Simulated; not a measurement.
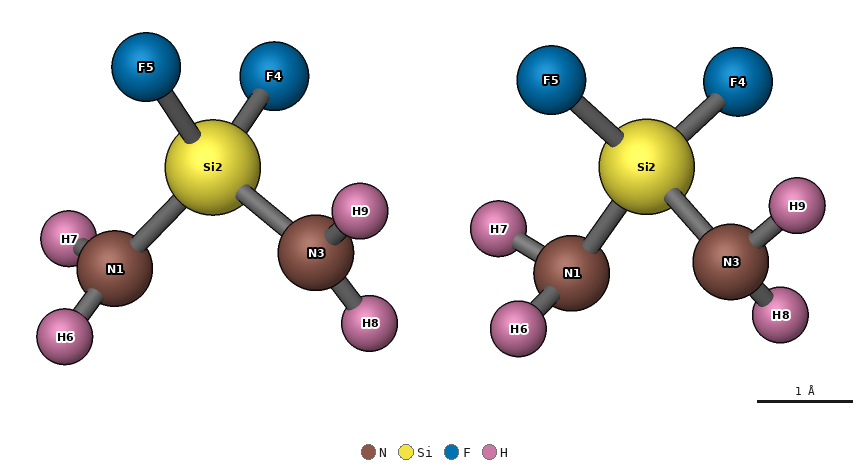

Two geometries of SiN2H4F2 (coarse preliminary run), drawn at one scale. One is the start of a relaxation, the other its converged end. Style: ball-and-stick. Shown at a tilt.

Method: RKS PBE-D4/def2-SVP. Set-up: force threshold 0.03 eV/Å; at most 200 steps.

### Which geometry has the lower energy?

The left one is the relaxed one. The start comes from a force field. The energy falls by 1.135 eV in 8 geometry steps. The largest force component goes from 4.4 to 0.007 eV/Å. F5 moves most after the best rigid fit: 0.41 Å. Largest moves by element: F 0.41 Å, H 0.33 Å, N 0.25 Å, Si 0.02 Å. Near-neighbour distances that change, for instance: N1–Si2 1.604 → 1.708 Å, N3–H8 0.954 → 1.021 Å, Si2–F5 1.583 → 1.635 Å, Si2–N3 1.658 → 1.708 Å. Bond angles that change, for instance: Si2–N3–H8 106.9° → 120.4°, Si2–N1–H6 108.1° → 120.4°, H6–N1–H7 100.6° → 112.1°. Cost: 47 s on 4 threads of AMD EPYC, on a shared host.
